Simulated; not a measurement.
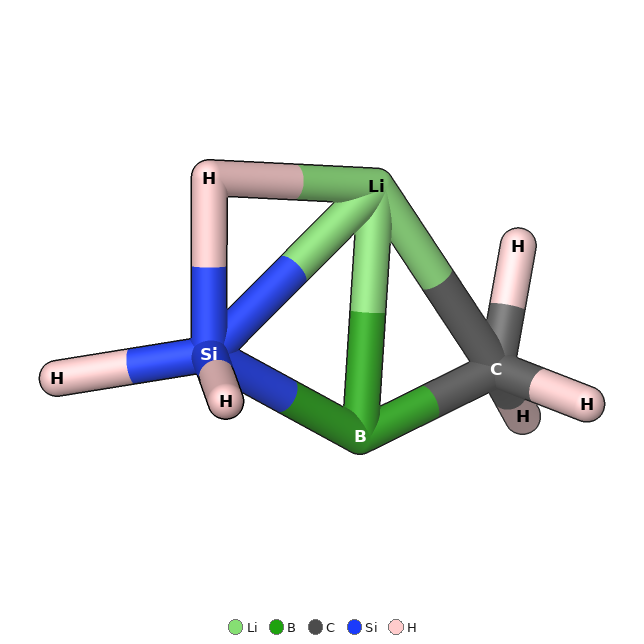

The computed structure is the end point of a PBE0-D4/def2-TZVP optimisation. No frequency run is at hand to confirm it as a minimum. Method: RKS PBE0-D4/def2-TZVPP.

Predict the main results.

The species is CH₆BLiSi.
- HOMO energy (Kohn–Sham orbital): −3.99 eV
- LUMO energy (Kohn–Sham orbital): −1.72 eV
- HOMO–LUMO gap: 2.27 eV
- dispersion correction: −13.5 kJ/mol

The PBE0-D4/def2-TZVPP run behind this (10 atoms in its input) needed 3.1 s of wall time on 2 threads of Arm Neoverse V2. The host was shared with other jobs. The program was a development build.
